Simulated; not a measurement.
# Sc3Cu: from a guess to a relaxed structure

Aim: relax a trial structure of Sc3Cu and see where it ends, then test the end with a random kick.

Computed with an electronic-structure code (DFT PBE, scalar-relativistic, plane waves, PAW, unless a step's input says otherwise).

## Step 1: The starting structure

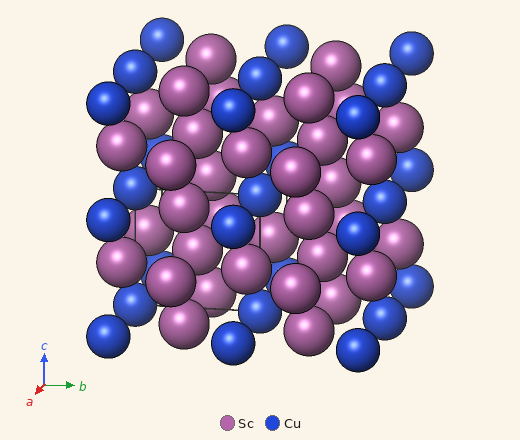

Start, viewed slightly off an axis; scandium pink, copper blue. 2×2×2 cells are drawn. Atoms on the faces are drawn again on the opposite ones.

As a file:

```xyz
4
Lattice="4.2933 0.0000 0.0000 0.0000 4.2933 0.0000 0.0000 0.0000 4.0503" Properties=species:S:1:pos:R:3 pbc="T T T"
Sc    0.0000    2.1466    2.0251
Sc    2.1466    0.0000    2.0251
Sc    2.1466    2.1466    0.0000
Cu    0.0000    0.0000    0.0000
```

A structure generator made this guess: species swapped into a database cell of Ti3Ag (P4/mmm, No. 123), with Sc on the Ti sites and Cu on the Ag sites. Lengths come from tabulated atomic sizes and are only a guess.

## Step 2: A first look at the guess

input.yaml reads:

```yaml
crystal:
  lattice:
    - [4.29329516, 0.0, 0.0]
    - [0.0, 4.29329516, 0.0]
    - [0.0, 0.0, 4.05027869]
  atoms:
    - { symbol: Sc, position: [0.0, 0.5, 0.5] }
    - { symbol: Sc, position: [0.5, 0.0, 0.5] }
    - { symbol: Sc, position: [0.5, 0.5, 0.0] }
    - { symbol: Cu, position: [0.0, 0.0, 0.0] }
basis:
  ecutwfc: 420
kpoints:
  mp_grid: { grid: [4, 4, 4] }
hamiltonian:
  xc: pbe
scf:
  occupations: { method: gaussian, width: 0.1 }
  lower_state_search: "off"
output:
  forces: true
  stress: true
  eigenvalues: true
```

Started as:

```sh
dft run input.yaml --threads 1 --pin off --max-ram 2560MiB --backend cpu --events-out ev --progress --plain --runs-dir out
```

What it wrote, cut to the lines that bear on the results:

```text
[...]
SCF converged after 7 iterations
Free energy (F): -13032.342802 eV
[...]
E sigma→0 (E₀):  -13032.324091 eV
Entropy (-TS):   -0.037421 eV (-9.355 meV/atom)
Fermi energy:    12.206583 eV
[...]
--- Forces (eV/Å), atoms counted from 1 ---
  atom   1  Sc     0.00000000     0.00000000     0.00000000
  atom   2  Sc     0.00000000     0.00000000     0.00000000
  atom   3  Sc     0.00000000     0.00000000     0.00000000
  atom   4  Cu     0.00000000     0.00000000     0.00000000
[...]
--- Stress (GPa, compression-positive) ---
        6.501188       0.000000       0.000000
        0.000000       6.501188       0.000000
        0.000000       0.000000       7.356884
  P = ⅓ Tr σ = 6.7864 GPa (67.864 kbar)
--- Band table (eV; the first three rows and the last of 18) ---
[...]
```

It took 3.2 s on 1 thread of Intel Xeon at 2.70GHz, shared host; peak memory 0.38 GiB.

Read-out: pressure 6.8 GPa, largest force 0.00 eV/Å, gap on this mesh none (metal). A guess like this is first relaxed loosely on the coarse mesh.

## Step 3: A loose first relaxation

Changes to input.yaml since step 2:

```diff
@@ -23 +23,6 @@
   eigenvalues: true
+relax:
+  adjacent_minimum: "off"
+  f_tol: 0.04
+  max_steps: 70
+  cell: { stress_tol: 0.4 }
```

Started as:

```sh
dft run input.yaml --threads 1 --pin off --max-ram 2560MiB --backend cpu --events-out ev --progress --plain --runs-dir out
```

What it wrote:

```text
Warning: RAYON_NUM_THREADS=1 ignored (pool sized by the plan → 1); use --threads N
Engine: dft, x86_64-unknown-linux-gnu
Pseudopotentials: kind: paw
Pseudopotential: Sc, paw, valence charge 11, recommended cutoff 420 eV (normal), Sc.paw
Pseudopotential: Cu, paw, valence charge 19, recommended cutoff 420 eV (normal), Cu.paw
Functional definition: PBE
  parameter kappa = 0.804
  parameter beta = 0.06672455060314922
  exchange = pbe_x(kappa = kappa, mu = beta*pi^2/3)
  correlation = pbe_c(beta = beta)
Crystal: 4 atoms, lattice volume = 74.656 Å³
Basis set: ecut = 420 eV, 1461 PW (Γ), exchange–correlation on 60×60×60 points (8 copies of the dense FFT grid, shifted against one another)
Bands: 32, of which v1, the nominal top of the filled ones, is band 26 counted from 1 (25 counted from 0)
Symmetry: 16 space group operations
Space group: P4/mmm (ITA 123), of the structure as read, at distance tolerance 4.2e-5 Å
k-points: 18 of 64
Non-local potential: Sc, projectors of the file, l = 0: 3, l = 1: 2, l = 2: 3, l = 3: 1
Non-local potential: Cu, projectors of the file, l = 0: 3, l = 1: 2, l = 2: 3, l = 3: 1
PAW form: soft (Blöchl's): semilocal exchange-correlation on the pseudo side does not see the compensation charge
PAW one-centre angular grid: Sc, 590 points (default); XC on 64 Gauss nodes
PAW one-centre angular grid: Cu, 590 points (default); XC on 64 Gauss nodes
Initial density: superposition of atomic densities (neutral atoms: chi_scale 0, normalization atom), corrected by the library's trained network
Initial wavefunctions: pseudopotential atomic-orbital guess
Functional: x = pbe(κ = 0.804, μ = 0.2195149727645171), c = pbe(β = 0.06672455060314922)
SCF iter   1: F=—  HF=-13032.346760 eV  |F-HF|=—  |Δ(HF+E_count)|=         —  Δρ=5.04e-3  dr2=2.36e-2  ethr=1.77e-3  ⟨swp⟩=4.2  Hψ=1860  notcnv=0
preconditioner: auto → Kerker (q_TF=auto, 2.569 Å⁻¹)  [metal: Δε(μ)=0.037 eV  Ē_g=3.581 eV  σ=0.100 eV  W_gap=0.20  n_scr=18 (ndim 8)  ℏωp=19.2 eV  f_vac=0.000  D(μ)=6.89/eV (n_scr^D=80)]
SCF iter   2: F=—  HF=-13032.344084 eV  |F-HF|=—  |Δ(HF+E_count)|=   2.68e-3  Δρ=2.57e-3  dr2=8.85e-3  ethr=4.53e-5  ⟨swp⟩=1.9  Hψ=997  notcnv=0
SCF iter   3: F=—  HF=-13032.343325 eV  |F-HF|=—  |Δ(HF+E_count)|=   7.59e-4  Δρ=2.07e-3  dr2=1.96e-3  ethr=1.70e-5  ⟨swp⟩=2.0  Hψ=720  notcnv=0
SCF iter   4: F=—  HF=-13032.342966 eV  |F-HF|=—  |Δ(HF+E_count)|=   3.59e-4  Δρ=4.13e-4  dr2=1.20e-4  ethr=3.77e-6  ⟨swp⟩=2.0  Hψ=680  notcnv=0
SCF iter   5: F=—  HF=-13032.342955 eV  |F-HF|=—  |Δ(HF+E_count)|=   1.09e-5  Δρ=8.81e-5  dr2=7.49e-6  ethr=2.30e-7  ⟨swp⟩=2.4  Hψ=909  notcnv=0
SCF iter   6: F=—  HF=-13032.342802 eV  |F-HF|=—  |Δ(HF+E_count)|=   1.53e-4  Δρ=1.73e-5  dr2=2.99e-7  ethr=1.44e-8  ⟨swp⟩=2.0  Hψ=770  notcnv=0
SCF iter   7: F=-13032.342802 eV  HF=-13032.342802 eV  |F-HF|=4.40e-8  |Δ(HF+E_count)|=   3.13e-9  Δρ=9.44e-6  dr2=5.65e-8  ethr=1.92e-10  ⟨swp⟩=5.4  Hψ=1980  notcnv=0
SCF 1 converged in 7 iterations: F = -13032.342802 eV  dr2 = 5.65e-8
relax step   1: F+E_penalty+E_count = -13032.34280174 eV  Δ(F+E_penalty+E_count) = +0.000e0 eV  max|allowed force component| = 1.795e-29 eV/Å  Δτ_max = 0.0000 Å  P = +6.786 GPa  Ω = 74.656 Å³  (7 SCF iters, dr2 threshold 1.00e-7 eV, accepted)
Crystal: 4 atoms, lattice volume = 85.156 Å³
Basis set: ecut = 420 eV, 1671 PW (Γ), exchange–correlation on 60×60×60 points (8 copies of the dense FFT grid, shifted against one another)
Initial density: handed on by an earlier stage of this run
Initial wavefunctions: those handed on with the density
SCF iter   1: F=—  HF=-13032.846414 eV  |F-HF|=—  |Δ(HF+E_count)|=         —  Δρ=5.31e-2  dr2=2.49e0  ethr=3.10e-3  ⟨swp⟩=7.8  Hψ=2342  notcnv=0
preconditioner: auto → Kerker (q_TF=auto, 2.513 Å⁻¹)  [metal: Δε(μ)=0.014 eV  Ē_g=3.898 eV  σ=0.100 eV  W_gap=0.08  n_scr=26 (ndim 8)  ℏωp=18.0 eV  f_vac=0.000  D(μ)=6.77/eV (n_scr^D=80)]
SCF iter   2: F=—  HF=-13032.545698 eV  |F-HF|=—  |Δ(HF+E_count)|=   3.01e-1  Δρ=1.84e-2  dr2=1.32e-1  ethr=3.10e-3  ⟨swp⟩=2.4  Hψ=989  notcnv=0  defer=6
SCF iter   3: F=—  HF=-13032.481388 eV  |F-HF|=—  |Δ(HF+E_count)|=   6.43e-2  Δρ=9.34e-3  dr2=1.39e-1  ethr=2.53e-4  ⟨swp⟩=2.0  Hψ=1273  notcnv=0  defer=7
SCF iter   4: F=—  HF=-13032.463022 eV  |F-HF|=—  |Δ(HF+E_count)|=   1.84e-2  Δρ=2.32e-3  dr2=9.79e-3  ethr=2.53e-4  ⟨swp⟩=2.0  Hψ=658  notcnv=0  defer=7
SCF iter   5: F=—  HF=-13032.464411 eV  |F-HF|=—  |Δ(HF+E_count)|=   1.39e-3  Δρ=2.25e-3  dr2=5.61e-3  ethr=1.88e-5  ⟨swp⟩=2.0  Hψ=776  notcnv=0  defer=7
SCF iter   6: F=—  HF=-13032.463821 eV  |F-HF|=—  |Δ(HF+E_count)|=   5.89e-4  Δρ=9.85e-4  dr2=8.39e-4  ethr=1.08e-5  ⟨swp⟩=2.0  Hψ=628  notcnv=0  defer=7
SCF iter   7: F=—  HF=-13032.463750 eV  |F-HF|=—  |Δ(HF+E_count)|=   7.13e-5  Δρ=3.79e-4  dr2=1.08e-4  ethr=1.61e-6  ⟨swp⟩=2.0  Hψ=745  notcnv=0  defer=7
SCF iter   8: F=—  HF=-13032.463716 eV  |F-HF|=—  |Δ(HF+E_count)|=   3.42e-5  Δρ=2.15e-5  dr2=4.48e-7  ethr=2.08e-7  ⟨swp⟩=2.0  Hψ=747  notcnv=0  defer=6
SCF iter   9: F=-13032.463716 eV  HF=-13032.463716 eV  |F-HF|=9.38e-8  |Δ(HF+E_count)|=   5.04e-8  Δρ=9.53e-6  dr2=8.48e-8  ethr=7.69e-10  ⟨swp⟩=7.0  Hψ=2237  notcnv=0
SCF 2 converged in 9 iterations: F = -13032.463716 eV  dr2 = 8.48e-8
relax step   2: F+E_penalty+E_count = -13032.46371592 eV  Δ(F+E_penalty+E_count) = -1.209e-1 eV  max|allowed force component| = 3.520e-29 eV/Å  Δτ_max = 0.0000 Å  P = -2.145 GPa  Ω = 85.156 Å³  energy of the carried Pulay correction = -2.257e-3 eV  (9 SCF iters, dr2 threshold 4.00e-7 eV, accepted)
Crystal: 4 atoms, lattice volume = 82.384 Å³
Basis set: ecut = 420 eV, 1623 PW (Γ), exchange–correlation on 60×60×60 points (8 copies of the dense FFT grid, shifted against one another)
iter 1 solved again at ethr=4.64e-4 eV; its pass at ethr=3.10e-3 eV (dr2=2.41e-1 eV) is discarded
SCF iter   1: F=—  HF=-13032.510639 eV  |F-HF|=—  |Δ(HF+E_count)|=         —  Δρ=1.73e-2  dr2=2.42e-1  ethr=4.64e-4  ⟨swp⟩=1.0  Hψ=2900  notcnv=0
preconditioner: auto → Kerker (q_TF=auto, 2.527 Å⁻¹)  [metal: Δε(μ)=0.039 eV  Ē_g=3.130 eV  σ=0.100 eV  W_gap=0.22  n_scr=26 (ndim 8)  ℏωp=18.3 eV  f_vac=0.000  D(μ)=9.31/eV (n_scr^D=138)]
SCF iter   2: F=—  HF=-13032.490193 eV  |F-HF|=—  |Δ(HF+E_count)|=   2.04e-2  Δρ=2.73e-3  dr2=1.65e-2  ethr=4.64e-4  ⟨swp⟩=2.0  Hψ=773  notcnv=0
SCF iter   3: F=—  HF=-13032.486894 eV  |F-HF|=—  |Δ(HF+E_count)|=   3.30e-3  Δρ=2.46e-3  dr2=7.64e-3  ethr=3.17e-5  ⟨swp⟩=2.0  Hψ=692  notcnv=0
SCF iter   4: F=—  HF=-13032.486003 eV  |F-HF|=—  |Δ(HF+E_count)|=   8.91e-4  Δρ=4.37e-4  dr2=1.44e-4  ethr=1.47e-5  ⟨swp⟩=2.0  Hψ=673  notcnv=0
SCF iter   5: F=—  HF=-13032.486001 eV  |F-HF|=—  |Δ(HF+E_count)|=   1.43e-6  Δρ=1.22e-4  dr2=9.57e-6  ethr=2.77e-7  ⟨swp⟩=2.0  Hψ=1148  notcnv=0
SCF iter   6: F=—  HF=-13032.486001 eV  |F-HF|=—  |Δ(HF+E_count)|=   4.65e-7  Δρ=2.88e-5  dr2=7.10e-7  ethr=1.84e-8  ⟨swp⟩=2.0  Hψ=690  notcnv=0
SCF iter   7: F=-13032.486001 eV  HF=-13032.486001 eV  |F-HF|=3.21e-8  |Δ(HF+E_count)|=   1.34e-7  Δρ=8.41e-6  dr2=7.66e-8  ethr=7.69e-10  ⟨swp⟩=5.8  Hψ=2416  notcnv=0
SCF 3 converged in 7 iterations: F = -13032.486001 eV  dr2 = 7.66e-8
relax step   3: F+E_penalty+E_count = -13032.48600086 eV  Δ(F+E_penalty+E_count) = -2.228e-2 eV  max|allowed force component| = 2.081e-29 eV/Å  Δτ_max = 0.0000 Å  P = -0.265 GPa  Ω = 82.384 Å³  energy of the carried Pulay correction = -1.690e-3 eV  (7 SCF iters, dr2 threshold 4.00e-7 eV, accepted)
Crystal: 4 atoms, lattice volume = 82.002 Å³
Basis set: ecut = 420 eV, 1621 PW (Γ), exchange–correlation on 60×60×60 points (8 copies of the dense FFT grid, shifted against one another)
iter 1 solved again at ethr=9.81e-6 eV; its pass at ethr=3.10e-3 eV (dr2=5.10e-3 eV) is discarded
SCF iter   1: F=—  HF=-13032.487314 eV  |F-HF|=—  |Δ(HF+E_count)|=         —  Δρ=2.27e-3  dr2=4.73e-3  ethr=9.81e-6  ⟨swp⟩=2.1  Hψ=2730  notcnv=0
preconditioner: auto → Kerker (q_TF=auto, 2.529 Å⁻¹)  [metal: Δε(μ)=0.026 eV  Ē_g=3.272 eV  σ=0.100 eV  W_gap=0.15  n_scr=26 (ndim 8)  ℏωp=18.3 eV  f_vac=0.000  D(μ)=8.57/eV (n_scr^D=104)]
SCF iter   2: F=—  HF=-13032.486880 eV  |F-HF|=—  |Δ(HF+E_count)|=   4.34e-4  Δρ=3.59e-4  dr2=3.29e-4  ethr=9.10e-6  ⟨swp⟩=2.0  Hψ=669  notcnv=0
SCF iter   3: F=—  HF=-13032.486720 eV  |F-HF|=—  |Δ(HF+E_count)|=   1.60e-4  Δρ=3.47e-4  dr2=1.61e-4  ethr=6.32e-7  ⟨swp⟩=2.0  Hψ=708  notcnv=0
SCF iter   4: F=—  HF=-13032.486702 eV  |F-HF|=—  |Δ(HF+E_count)|=   1.85e-5  Δρ=9.41e-5  dr2=4.33e-6  ethr=3.09e-7  ⟨swp⟩=2.0  Hψ=689  notcnv=0
iter 5 did not close the SCF: its close was put off for the readings that it lacked (scf_convergence_deferred on its scf_iter line)
SCF iter   5: F=-13032.486703 eV  HF=-13032.486703 eV  |F-HF|=3.45e-7  |Δ(HF+E_count)|=   1.77e-6  Δρ=2.03e-5  dr2=2.38e-7  ethr=8.33e-9  ⟨swp⟩=2.0  Hψ=1047  notcnv=0
SCF iter   6: F=-13032.486703 eV  HF=-13032.486703 eV  |F-HF|=1.61e-9  |Δ(HF+E_count)|=   9.41e-8  Δρ=5.69e-6  dr2=2.80e-8  ethr=4.58e-10  ⟨swp⟩=2.2  Hψ=2154  notcnv=0
SCF 4 converged in 6 iterations: F = -13032.486703 eV  dr2 = 2.80e-8
relax step   4: F+E_penalty+E_count = -13032.48670327 eV  Δ(F+E_penalty+E_count) = -7.024e-4 eV  max|allowed force component| = 1.302e-29 eV/Å  Δτ_max = 0.0000 Å  P = +0.035 GPa  Ω = 82.002 Å³  energy of the carried Pulay correction = -1.611e-3 eV  (6 SCF iters, dr2 threshold 4.00e-7 eV, accepted)
Initial wavefunctions: pseudopotential atomic-orbital guess (no wavefunctions were taken with the density)
iter 1 solved again at ethr=1.31e-7 eV; its pass at ethr=3.10e-3 eV (dr2=6.83e-5 eV) is discarded
SCF iter   1: F=—  HF=-13032.486469 eV  |F-HF|=—  |Δ(HF+E_count)|=         —  Δρ=7.46e-4  dr2=1.21e-5  ethr=1.31e-7  ⟨swp⟩=3.2  Hψ=3302  notcnv=0
preconditioner: auto → Kerker (q_TF=auto, 2.529 Å⁻¹)  [metal: Δε(μ)=0.045 eV  Ē_g=3.295 eV  σ=0.100 eV  W_gap=0.24  n_scr=26 (ndim 8)  ℏωp=18.3 eV  f_vac=0.000  D(μ)=8.51/eV (n_scr^D=104)]
SCF iter   2: F=—  HF=-13032.487673 eV  |F-HF|=—  |Δ(HF+E_count)|=   1.20e-3  Δρ=3.83e-4  dr2=4.11e-6  ethr=2.32e-8  ⟨swp⟩=1.0  Hψ=576  notcnv=0
SCF iter   3: F=—  HF=-13032.488110 eV  |F-HF|=—  |Δ(HF+E_count)|=   4.37e-4  Δρ=4.67e-5  dr2=9.21e-7  ethr=7.91e-9  ⟨swp⟩=2.0  Hψ=684  notcnv=0
SCF iter   4: F=—  HF=-13032.488111 eV  |F-HF|=—  |Δ(HF+E_count)|=   5.51e-7  Δρ=3.94e-6  dr2=1.04e-8  ethr=1.77e-9  ⟨swp⟩=2.0  Hψ=691  notcnv=0
iter 5 did not close the SCF: its close was put off for the readings that it lacked (scf_convergence_deferred on its scf_iter line)
SCF iter   5: F=-13032.488111 eV  HF=-13032.488111 eV  |F-HF|=1.94e-8  |Δ(HF+E_count)|=   8.45e-9  Δρ=3.30e-6  dr2=2.47e-9  ethr=2.00e-11  ⟨swp⟩=2.0  Hψ=1049  notcnv=0
SCF iter   6: F=-13032.488111 eV  HF=-13032.488111 eV  |F-HF|=3.17e-10  |Δ(HF+E_count)|=   1.92e-8  Δρ=1.56e-6  dr2=1.16e-9  ethr=4.75e-12  ⟨swp⟩=2.1  Hψ=1809  notcnv=0
SCF 5 converged in 6 iterations: F = -13032.488111 eV  dr2 = 1.16e-9
relax step   5: F+E_penalty+E_count = -13032.48811093 eV  Δ(F+E_penalty+E_count) = -1.408e-3 eV  max|allowed force component| = 1.578e-29 eV/Å  Δτ_max = 0.0000 Å  P = +0.030 GPa  Ω = 82.002 Å³  stress off target by 1.55e-1 GPa  SCF on the basis re-selected at this cell (its energy is not comparable with the rows above)  (6 SCF iters)
basis re-selected at this cell: Δ(F+E_penalty+E_count) = -1.408e-3 eV, ΔP = -0.005 GPa vs the last step (what re-selecting the basis moved, of the pressure what is left beyond the Pulay correction that the steps carried, after the strain that the cell walked since its last selection, with what the two solves' SCF thresholds leave and, on support functions, any second-order correction that the steps lacked; it is no measure of the basis error at this ecutwfc). This SCF's stress stands 1.55e-1 GPa from its target on what of the cell is left free (relax.cell.stress_tol is 4.00e-1 GPa) and its largest allowed force component is 1.58e-29 eV/Å (relax.f_tol is 4.00e-2 eV/Å): within both
SCF converged after 6 iterations
Free energy (F): -13032.488111 eV
Harris-Foulkes:  -13032.488111 eV  (|F-HF|=3.17e-10)
Internal energy: -13032.445560 eV  (E = F + TS)
E sigma→0 (E₀):  -13032.466836 eV
Entropy (-TS):   -0.042550 eV (-10.638 meV/atom)
Fermi energy:    10.915247 eV
--- Per-component energies (eV) ---
  E_band       = -924.377765
  E_kinetic    = 1082.507384
  E_local      = -7667.625407  (includes V_loc(G=0)·N_el)
  E_nonlocal   = 635.294769
  E_hartree    = 3161.009009
  E_xc         = -402.608936
  E_vxc        = -503.065751  (∫ρ·V_xc dr)
  E_paw        = -4525.850655  (= ΣΔE_a)
  E_vpaw       = -793.503955  (= ΣTr[D̂ρ^β])
  E_aug_tail   = 0.000301  (compensation charges beyond the density's cutoff)
  E_ewald      = -5315.172027
  E_smearing   = -0.042550  (= −TS)
  E_closure    = -0.000000  (closes the sum)
  Σ components = -13032.488111   (vs F -13032.488111, Δ=0.00e0)
--- Forces (eV/Å), atoms counted from 1 ---
  atom   1  Sc     0.00000000     0.00000000     0.00000000
  atom   2  Sc     0.00000000     0.00000000     0.00000000
  atom   3  Sc     0.00000000     0.00000000     0.00000000
  atom   4  Cu     0.00000000     0.00000000     0.00000000
  max |Σ_I F_I| component: 4.26e-29 eV/Å
--- Stress (GPa, compression-positive) ---
        0.122333      -0.000000       0.000000
       -0.000000       0.122333       0.000000
        0.000000       0.000000      -0.154941
  P = ⅓ Tr σ = 0.0299 GPa (0.299 kbar)
--- Band table (eV; the first three rows and the last of 18) ---
  k-point 0: bands = ["-101.7103", "-59.0668", "-59.0558", "-59.0558", "-38.5902", "-38.4961", "-38.4161", "-17.4154", "-17.4154", "-17.3956", "-17.1361", "-17.0919", "-17.0919", "-16.9371", "-16.9371", "-16.9279", "4.9034", "7.7743", "7.8004", "8.0442", "8.0473", "8.0473", "8.3975", "10.7908", "10.8148", "10.8197", "10.8197", "11.0354", "12.6104", "12.6104", "13.5209", "13.6354"]
  k-point 1: bands = ["-101.7103", "-59.0668", "-59.0558", "-59.0558", "-38.5771", "-38.4957", "-38.4288", "-17.3729", "-17.3729", "-17.3403", "-17.1441", "-17.0919", "-17.0919", "-17.0048", "-16.9813", "-16.9813", "5.5135", "7.8790", "7.9274", "8.1023", "8.1027", "8.1027", "8.6705", "10.2091", "10.7857", "10.7857", "10.8741", "11.2193", "12.0211", "12.0211", "12.9411", "13.4448"]
  k-point 2: bands = ["-101.7103", "-59.0669", "-59.0558", "-59.0558", "-38.5612", "-38.4954", "-38.4443", "-17.3173", "-17.3173", "-17.2253", "-17.1522", "-17.1412", "-17.0932", "-17.0932", "-17.0373", "-17.0373", "6.8064", "7.4452", "8.0453", "8.1619", "8.1663", "8.1663", "8.4451", "9.7667", "10.6350", "10.6350", "10.9817", "11.9155", "11.9486", "11.9486", "12.9639", "13.1219"]
  k-point 17: bands = ["-101.7103", "-59.0668", "-59.0558", "-59.0558", "-38.5277", "-38.5277", "-38.4436", "-17.5941", "-17.3639", "-17.3639", "-17.3277", "-17.0346", "-16.9879", "-16.9191", "-16.9170", "-16.9170", "7.5965", "7.8032", "7.8032", "7.8225", "8.2989", "8.3479", "10.0011", "10.0011", "10.1777", "10.9616", "11.0237", "11.0237", "11.4357", "12.0688", "12.4476", "12.4476"]
--- Relaxed structure (4 steps of the walk, 4 accepted, 1 SCFs on fresh bases) ---
  F+E_penalty+E_count = -13032.48811093 eV   max|allowed force component| = 1.578e-29 eV/Å   (the final SCF, on the basis selected at the relaxed cell)
  cell:  # Å, volume = 82.0017 Å³
    - [4.430400495221725, -1.2273142675343723e-35, 0.0]
    - [-1.2273142675343723e-35, 4.430400495221725, 0.0]
    - [0.0, 0.0, 4.177694804020146]
  atoms:
    - { symbol: Sc, position: [-2.6284579436867685e-37, 0.5, 0.49999999999999994] }
    - { symbol: Sc, position: [0.5, 5.4923819114954786e-36, 0.49999999999999994] }
    - { symbol: Sc, position: [0.5, 0.5, 0.0] }
    - { symbol: Cu, position: [5.169300622583979e-36, -1.1663782125110038e-36, 0.0] }
```

Run time: 21 s. Hardware: 1 thread of Intel Xeon at 2.70GHz, shared host; peak memory 0.4 GiB.

Relaxation path:

| step | E - E(step 1) (eV/cell) | largest force component (eV/Å) | pressure (GPa) | volume (Å³) |
| --- | --- | --- | --- | --- |
| 1 | 0.0000 | 0.0000 | 6.79 | 74.66 |
| 2 | -0.1209 | 0.0000 | -2.15 | 85.16 |
| 3 | -0.1432 | 0.0000 | -0.27 | 82.38 |
| 4 | -0.1439 | 0.0000 | 0.04 | 82.00 |
| 5 | -0.1453 | 0.0000 | 0.03 | 82.00 |

Step 1 is the start. Step 5 repeats the geometry before it on a plane-wave basis chosen anew for that cell, so its energy need not be comparable with the rows above.

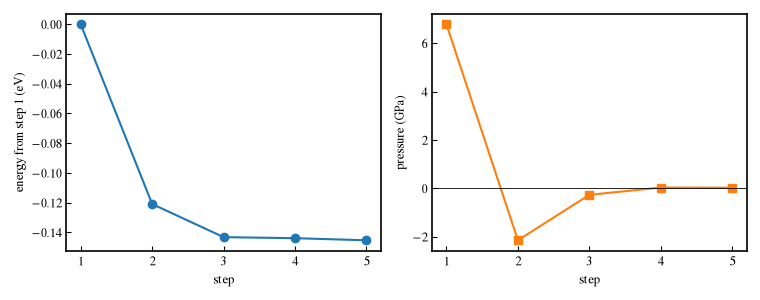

Energy and pressure along the relaxation.

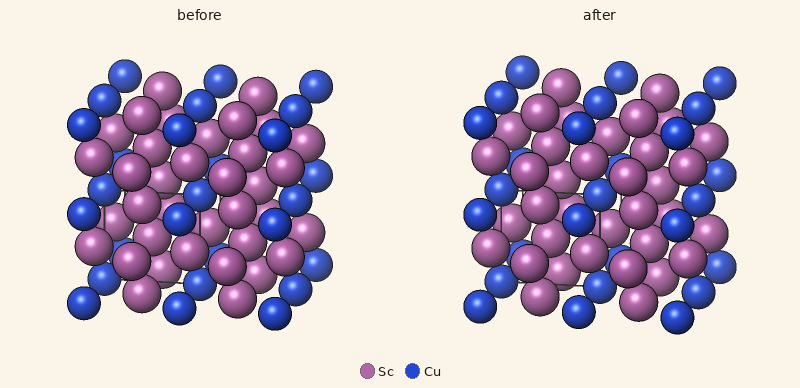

Before and after, at one scale.

|  | before | after | change |
| --- | --- | --- | --- |
| a (Å) | 4.293 | 4.430 | +3.2 % |
| b (Å) | 4.293 | 4.430 | +3.2 % |
| c (Å) | 4.050 | 4.178 | +3.1 % |
| volume (Å³/atom) | 18.66 | 20.50 | +9.8 % |
| shortest distance (Å) | 2.951 | 3.045 | +3.2 % |
| space group (0.01 Å) | P4/mmm | P4/mmm | same |

Forces and stress were held to the start's 16 operations: a distortion of lower symmetry was not tested.

(Continued in part 2 of 3.)
